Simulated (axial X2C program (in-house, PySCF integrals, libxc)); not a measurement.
## Relativistic diatomic calculation, with input and output: PtNa

- system: PtNa, single determinant with Ω = 5/2.
- method: HF, two-component X2C with atomic mean-field Coulomb and Gaunt terms, Pt dyall-cv3z, Na dyall-cv3z (cores contracted) (axial X2C program (in-house, PySCF integrals, libxc))

## Input file
```
{"zs": [78, 11], "q": 0, "bas": ["dyall-cv3z", "dyall-cv3z"], "levels": ["PBE0", "HF", "PW91"], "cc": true, "r0": 2.78, "thr": -1.0, "nmax": 90, "npts": 10, "nst": 2, "ntry": 6}
```

The line is the task of a batch: nuclear charges, charge, bases, the levels to run, a first guess of the distance and further settings. This report covers HF with spin-orbit coupling. The log is that of the reference distance 2.619 Å.

Launched within a batch (the task file carries these settings):
```bash
python <driver script> task.json out
```

## Output
```
two-component X2C + atomic mean field  HF
basis functions 250  fitting functions 1183  grid points 5084
iter        total energy     max residual
   1     -18573.879133139     1.10e+00
   2     -18573.919396072     1.98e-02
   3     -18573.920880614     1.07e-01
   4     -18573.922487831     1.65e-02
   5     -18573.922617822     1.36e-03
   6     -18573.922684442     6.25e-03
   7     -18573.922718323     4.04e-03
   8     -18573.922758291     5.50e-04
   9     -18573.922786404     2.40e-03
  10     -18573.922803505     2.21e-03
  11     -18573.922814843     7.82e-04
  12     -18573.922819739     2.79e-04
  13     -18573.922821621     4.93e-04
  14     -18573.922822291     2.43e-04
  15     -18573.922822537     4.04e-05
  16     -18573.922822684     1.28e-04
  17     -18573.922822845     1.65e-04
  18     -18573.922822999     1.06e-04
  19     -18573.922823086     1.85e-05
  20     -18573.922823112     2.09e-05
  21     -18573.922823117     1.53e-05
  22     -18573.922823118     3.94e-06
  23     -18573.922823118     1.18e-06
converged
one-electron -25815.04131608  Coulomb 7454.53716271  exact exchange -369.87436935  xc functional 0.00000000  nuclear repulsion 173.36160633  atomic mean-field constant -16.90590673
correlated 11  virtual 313  natural virtual 90  E(MP2) -0.368947747  MP2 remainder -0.015120219
iter   CCSD correlation   residual
   1     -0.321551220   1.60e-01
   2     -0.332928722   6.72e-02
   3     -0.336172862   3.59e-02
   4     -0.336270009   1.18e-02
   5     -0.336461172   5.16e-03
   6     -0.336499301   2.08e-03
   7     -0.336491999   8.00e-04
   8     -0.336502027   3.00e-04
   9     -0.336498701   1.37e-04
  10     -0.336500311   5.63e-05
  11     -0.336499464   2.05e-05
  12     -0.336499749   7.76e-06
  13     -0.336499729   3.58e-06
  14     -0.336499715   1.65e-06
(T) -0.019172517377772657  T1 0.0607  D1 0.1825  max T2 0.085
```

## The points of the curve

| R (Å) | E (hartree) | dipole (D; origin at the first atom, positive when the second is positive) | highest filled (eV) | lowest empty (eV) |
| --- | --- | --- | --- | --- |
| 2.462 | −18573.918704 | 5.67 | −6.02 | −0.12 |
| 2.540 | −18573.921408 | 5.86 | −5.96 | −0.15 |
| 2.619 | −18573.922823 | 6.04 | −5.91 | −0.18 |
| 2.711 | −18573.923219 | 6.24 | −5.84 | −0.22 |
| 2.802 | −18573.922601 | 6.43 | −5.78 | −0.26 |

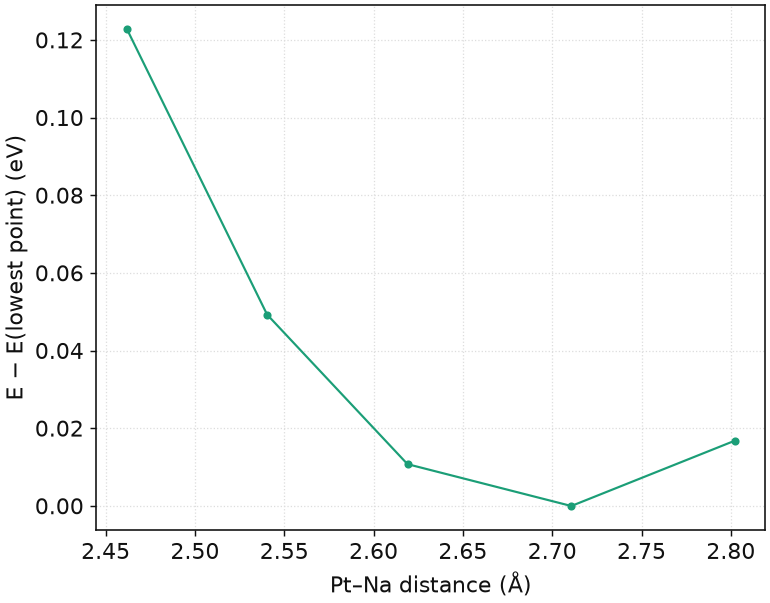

*Energy at 5 bond lengths, for one set of occupations held fixed; the line joins the points.*

A polynomial of degree 3 through 5 points gives rₑ = 2.696 Å, ωₑ = 212.9 cm⁻¹ and Bₑ = 0.1128 cm⁻¹. The minimum lies 0.87 eV below Pt + Na, each computed as one determinant at the same level.

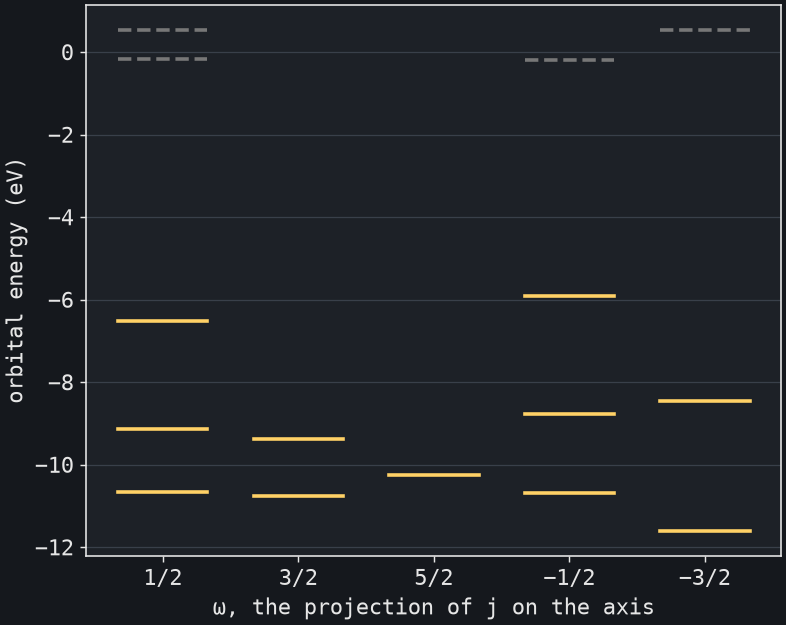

*Orbital energies near the frontier at 2.62 Å, filled (solid) and empty (dashed).*

The highest filled spinor (−1/2; 48 % Pt s, 35 % Na s) lies at −5.91 eV, the lowest empty one (−1/2; 56 % Na p, 35 % Na s) at −0.18 eV.

## Key numbers

- outcome: converged
- bond length rₑ: 2.696 Å
- ωₑ: 212.9 cm⁻¹
- energy at the minimum: −18573.92323 hartree
- depth below the fragments: 0.87 eV
- hardware: 1 thread of INTEL XEON PLATINUM @ 2.30GHz (Emerald Rapids), 24 GiB of memory available, shared host
- wall time: 8.7 s
- peak memory: 0.78 GiB

## Remarks

Hartree–Fock lacks correlation, so it usually binds too weakly. Limits: 5 of the 10 points asked for were kept.
